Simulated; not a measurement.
# Cd_B in BN: formation energy and charge states

Cd on a B site (Cd_B) in BN (P6₃mc), in a supercell of 128 atoms. The energies are r²SCAN results of an electronic-structure code. Formation energies are given with chemical potentials of the pure elements. For B that is the B-rich limit. Other conditions shift all charge states alike, by an amount that depends on the compounds of Cd too. The solid line is the lowest formation energy, dotted lines continue each charge state, and the slope is the charge.

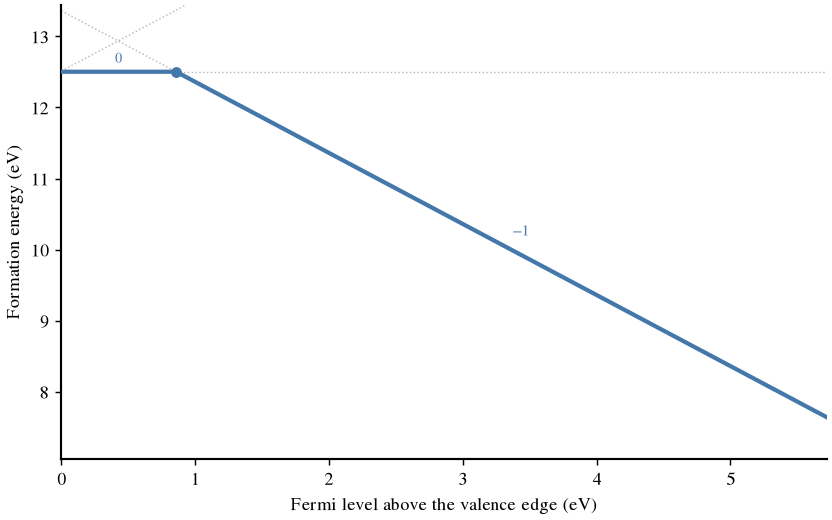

**Which charge state is the lowest with the Fermi level 4.6 eV above the valence edge, and what does the defect cost there?** −1, at 8.76 eV.

**Where is the level ε(0/−1)?** 0.86 eV above the valence edge, which is 4.86 eV below the conduction edge.

**Does it act as a donor or an acceptor when the Fermi level is in the middle of the gap?** As an acceptor: it is negatively charged.

Charge states from +1 to −1 were run. Charged states carry corrections for the periodic images and the potential's zero, of up to 0.66 eV. The gap is 5.72 eV in r²SCAN, as a rule still less than the measured one. The chemical potential of Cd is that of the pure element; where a compound with the host's elements holds it more firmly, the true limit is lower, which raises all these energies alike and leaves the levels alone.

Values given without a source come from calculations.

Wall times in the study that this comes from, which may hold more runs than are used here, all on 4 threads of Arm Neoverse V2, shared host:

| run | level | formula | atoms | charge | k-mesh | cutoff | runs | wall time |
| --- | --- | --- | --- | --- | --- | --- | --- | --- |
| relaxation of atoms | r2SCAN | CdB63N64 | 128 | -1 | 1×1×1 | 500 eV | 1 | 2.7 min |
| relaxation of atoms | r2SCAN, spin-polarised | CdB63N64 | 128 | 0 | 1×1×1 | 500 eV | 1 | 7.9 min |
| relaxation of atoms | r2SCAN | CdB63N64 | 128 | +1 | 1×1×1 | 500 eV | 1 | 4.8 min |
| relaxation of atoms | r2SCAN, spin-polarised | CdB63N64 | 128 | +1 | 1×1×1 | 500 eV | 1 | 7.2 min |
| relaxation of atoms | r2SCAN | BN | 16 | 0 | 2×2×2 | 500 eV | 1 | 3.5 s |
| SCF and bands | r2SCAN | BN | 4 | 0 | 12×12×7 | 500 eV | 2 | 4.1 to 4.2 s each |
| SCF, from a saved state | r2SCAN | CdB63N64 | 128 | -1 | 2×2×2 | 500 eV | 1 | 3 min |
| SCF, from a saved state | r2SCAN, spin-polarised | CdB63N64 | 128 | 0 | 2×2×2 | 500 eV | 3 | 7.2 to 9.5 min each |
| SCF and fields at the nuclei, from a saved state | r2SCAN, spin-polarised | CdB63N64 | 128 | 0 | 2×2×2 | 500 eV | 1 | 9.1 min |
| SCF, from a saved state | r2SCAN | CdB63N64 | 128 | +1 | 2×2×2 | 500 eV | 1 | 3.3 min |
| SCF and fields at the nuclei, from a saved state | r2SCAN, spin-polarised | CdB63N64 | 128 | +1 | 2×2×2 | 500 eV | 1 | 6.7 min |
| SCF | r2SCAN | BN | 16 | 0 | 4×4×4 | 500 eV | 1 | 4.7 s |
| place-levels (post-processing) | r2SCAN | CdB63N64 | 128 | 0 | – | – | 1 | 0.58 s |

Each time is that of one step. Some steps read the files of earlier runs, which need not all be listed here.
